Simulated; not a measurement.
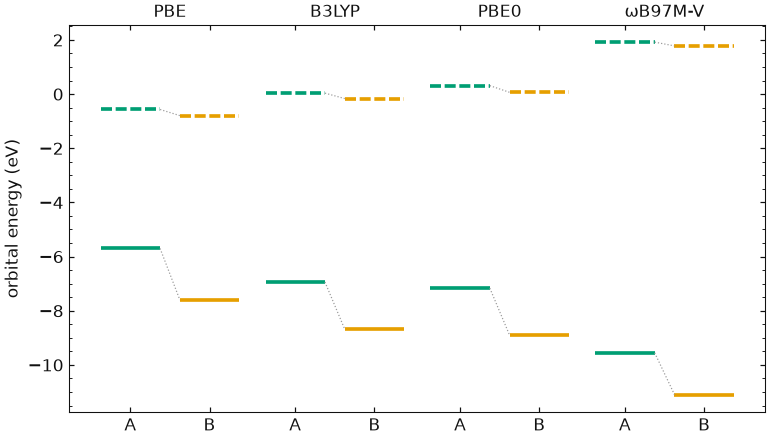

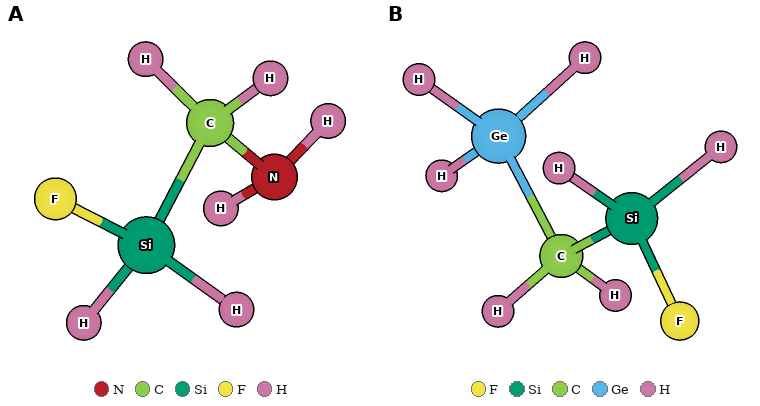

One change: A, CH₆FNSi (SMILES NC[SiH2]F), becomes B, CH₇FGeSi (SMILES F[SiH2][CH2][GeH3]). NH₂ on C is replaced by GeH₃. HOMO (solid) and LUMO (dashed) computed in def2-TZVPP at PBE0-D4/def2-TZVP geometries, both minima by their frequencies, gas phase. Empty levels above zero depend strongly on the basis.

> What does the change do to HOMO and LUMO?

PBE: the HOMO falls by 1.90 eV, the LUMO falls by 0.23 eV, and the separation goes from 5.13 to 6.81 eV. B3LYP: the HOMO falls by 1.74 eV, the LUMO falls by 0.20 eV, and the separation goes from 6.98 to 8.52 eV. PBE0: the HOMO falls by 1.74 eV, the LUMO falls by 0.25 eV, and the separation goes from 7.48 to 8.97 eV. ωB97M-V: the HOMO falls by 1.54 eV, the LUMO falls by 0.14 eV, and the separation goes from 11.47 to 12.88 eV.

> Do the functionals agree on the effect?

They agree on the direction for both levels; the HOMO shift lies between −1.90 and −1.54 eV and the LUMO shift between −0.25 and −0.14 eV, while the separations themselves differ by up to 6.3 eV between functionals.

Known limits of this run: one conformer of each flexible molecule.
